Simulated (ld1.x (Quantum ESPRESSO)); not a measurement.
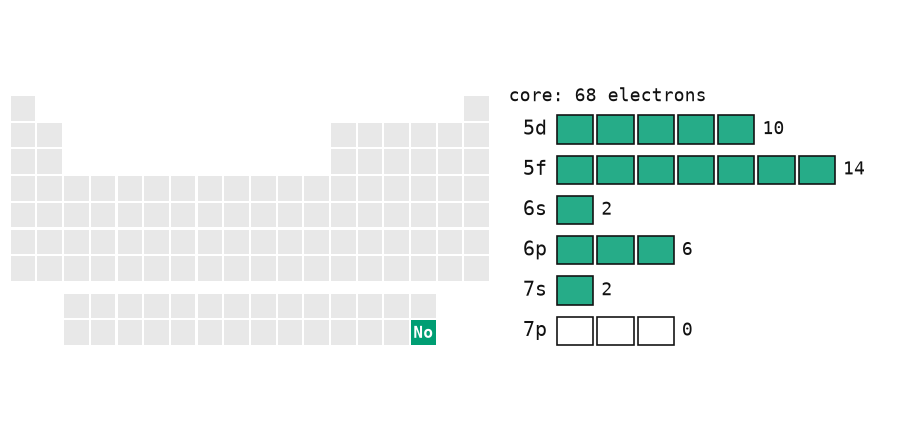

Left, the place of nobelium in the periodic table; right, the valence shells of the reference configuration: a box for each of the 2l + 1 orbitals, shaded by the share of the shell that is filled, with the electron count at the right. The shells are those of the unaltered input.

**Run report: No, pseudopotential generation**

- system: nobelium (No, Z = 102), core [Xe] 4f14, reference valence 5d10 5f14 6s2 6p6 7s2 7p0, valence charge 34. (This line and the method describe the unaltered input from which the odd one was made.)
- method: TM potential, PBE, scalar-relativistic, made with ld1.x (Quantum ESPRESSO) 7.5

**Input file**
```
 &input
   title='No', zed=102., rel=1, dft='PBE', iswitch=3,
   config='[Rn] 5f14 7s2 7p0',
   nld=4, rlderiv=2.00, eminld=-13.0, emaxld=5.0, deld=0.04
 /
 &inputp
   pseudotype=2, zval=7.5, tm=.true., lloc=1,
   nlcc=.true., rcore=0.95,
   file_pseudopw='No.UPF', file_wfcaegen='ae.wfc', file_wfcncgen='nc.wfc', file_beta='beta', file_chi='chi'
 /
4
6S  1  0   2.00   0.00  1.85  1.85  0.0
5D  3  2  10.00   0.00  1.10  1.10  0.0
5F  4  3  14.00   0.00  1.15  1.15  0.0
6P  2  1   6.00   0.00  1.50  1.50  0.0
 &test
   configts(1)='5d10 5f14 6s2 6p6 7s2 7p0'
 /
```

Hardware: 1 CPU thread, shared host.

Launched with:
```bash
ld1.x < No.in > No.out
```

**The program's output**
```
     Program LD1 v.7.5

 %%%%%%%%%%%%%%%%%%%%%%%%%%%%%%%%%%%%%%%%%%%%%%%%%%%%%%%%%%%%%%%%%%%%%%%%%%%%%%
     Error in routine ld1_readin (1):
     supplied (  7.50) and calculated ( 34.00) valence charge do not match
 %%%%%%%%%%%%%%%%%%%%%%%%%%%%%%%%%%%%%%%%%%%%%%%%%%%%%%%%%%%%%%%%%%%%%%%%%%%%%%

     stopping ...
```

**Outcome**

```
quantity                   value
 outcome  refused by the program
```

**What went wrong**

This input holds a deliberate fault: valence charge typed as zval=7.5. The generator stopped with the message “ld1_readin: supplied (  7.50) and calculated ( 34.00) valence charge do not match”.

Cost: the run behind this lasted 0.01 s of wall time on one thread (processor not recorded).
